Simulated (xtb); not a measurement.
## BSiN₂H₅O (charge −1): md calculation

BSiN₂H₅O, charge −1, multiplicity 2, set up with GFN0-xTB (xtb 6.7.1).

The geometry was optimised with GFN2-xTB.

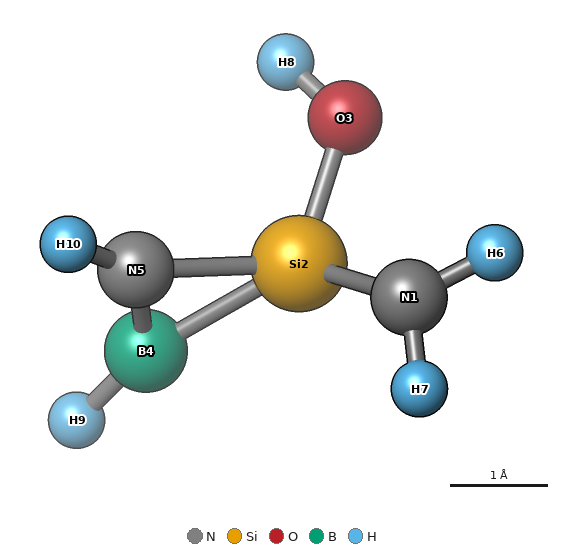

**Figure 1.** The input geometry (ball-and-stick view, seen at a tilt; atoms are numbered from 1 in the order of the input). Bond lengths as drawn: B–H 1.16 Å, B–N 1.38 Å, B–Si 1.89 Å, H–N 1.01 Å, H–O 0.95 Å, N–Si 1.73 to 1.80 Å and O–Si 1.64 Å.

**Input (mol.json)**
```
{
 "schema_name": "qcschema_molecule",
 "schema_version": 2,
 "symbols": [
  "N",
  "Si",
  "O",
  "B",
  "N",
  "H",
  "H",
  "H",
  "H",
  "H"
 ],
 "geometry": [
  -0.34729387,
  0.58468126,
  3.26659948,
  0.13976414,
  -0.78026792,
  0.34275852,
  3.08873845,
  -1.69408278,
  0.66684655,
  -1.83758858,
  -0.59025596,
  -2.6344105,
  -0.28861787,
  1.4538041,
  -2.19597514,
  0.68358953,
  -0.07630714,
  4.72200985,
  -2.12291833,
  0.97645928,
  3.8183995,
  4.07819905,
  -1.98211483,
  -0.80855712,
  -3.31032774,
  -1.13617894,
  -4.17359243,
  0.07347255,
  3.14749004,
  -2.99859852
 ],
 "molecular_charge": -1,
 "molecular_multiplicity": 2
}
```

**File xtb.inp**
```
$md
   temp=700
   time=0.5
   step=1
   dump=25
   hmass=1
   shake=0
   nvt=false
$end
```

Hardware: 1 thread of Arm Neoverse V1, 24 GiB of memory available, shared host.

Launch command:
```bash
xtb mol.json -I xtb.inp --md --gfn 0 > mol.out 2> xtb.err
```

**The program's output**
```
* xtb version 6.7.1
########################################################################
[ERROR] Program stopped due to fatal error
-2- reading geometry input 'mol.json' failed
-1- JSON support not enabled
########################################################################
```

**Standard error**
```
ERROR STOP
Error termination. Backtrace:
abnormal termination of xtb
```

**What the run reported**

```tsv
quantity	value
outcome	refused by the program
```

Settings chosen away from the usual ones: method = gfn0-xtb; task = md; x = {"md_temperature": 700, "md_time": 0.5, "time_step": 1, "md_dump": 25, "hydrogen_mass": 1, "shake": 0, "nvt": "false"}; geo = {"prev": 1}; partner = anion. The program refused the input.

Run time: the xtb run behind this (10 atoms in its input) lasted 0.02 s of wall time on one thread of Arm Neoverse V1. The machine was shared, so the time is rough.
